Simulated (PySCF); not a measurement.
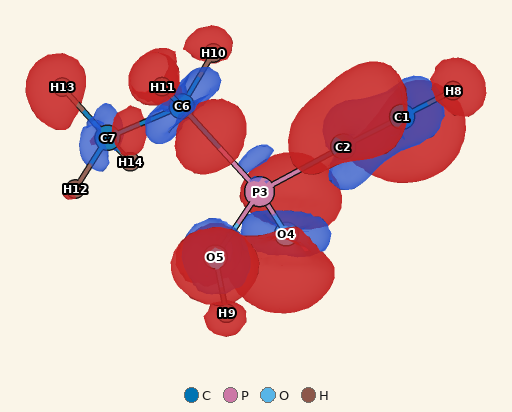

Figure 1: C$_{4}$H$_{7}$O$_{2}$P, SMILES `C#CP(=O)(O)CC`. Fukui function f⁻ = ρ(N) − ρ(N−1) at fixed geometry, surfaces at ±0.02 e/Å³ (red positive, blue negative).

Level of theory: TPSSh/6-31+G* (PySCF), at a geometry from GFN2-xTB. No frequency check shows the geometry to be a minimum. GFN2-xTB bond lengths at metals and heavier atoms can be off by up to 0.1 Å and shapes distorted, which carries into these values.

Coordinates in Å:

```
C1       2.8467    0.8354    0.0068
C2       1.7321    0.3920   -0.0095
P3       0.0921   -0.2949   -0.1170
O4      -0.1370   -1.1599   -1.2780
O5      -0.0718   -1.1048    1.2667
C6      -1.0191    1.1445    0.0932
C7      -2.4591    0.6694   -0.0081
H8       3.8222    1.2277    0.0384
H9      -0.0945   -2.0408    1.0586
H10     -0.7831    1.8578   -0.6985
H11     -0.8144    1.6117    1.0561
H12     -2.6909   -0.0079    0.8119
H13     -3.1503    1.5092    0.0288
H14     -2.6046    0.1346   -0.9450
```

### Which atoms respond most to the removal of an electron?

f⁻ (Hirshfeld-condensed) is largest on O4 (0.22) and C1 (0.18); the vertical ionisation energy is 10.04 eV (the stability of the cation's solution wasn't checked). Condensed values hint at sites of electrophilic attack but needn't mark the atom that reacts. Shares this close don't rank the sites. Orbital relaxation makes it negative in places (0.21 e in all).

| atom | f⁻ | charge |
| --- | --- | --- |
| C1 | +0.18 | −0.06 |
| C2 | +0.10 | −0.12 |
| P3 | +0.09 | +0.47 |
| O4 | +0.22 | −0.39 |
| O5 | +0.09 | −0.24 |
| C6 | +0.05 | −0.09 |
| C7 | +0.03 | −0.08 |
| H8 | +0.05 | +0.11 |
| H9 | +0.04 | +0.19 |
| H10 | +0.03 | +0.05 |
| H11 | +0.04 | +0.05 |
| H12 | +0.02 | +0.04 |
| H13 | +0.05 | +0.04 |
| H14 | +0.02 | +0.04 |

Cost: the PySCF run behind this (14 atoms in its input) needed 10 min (wall time) on one thread of AMD EPYC (Zen 3). The host was shared, so the time is rough.
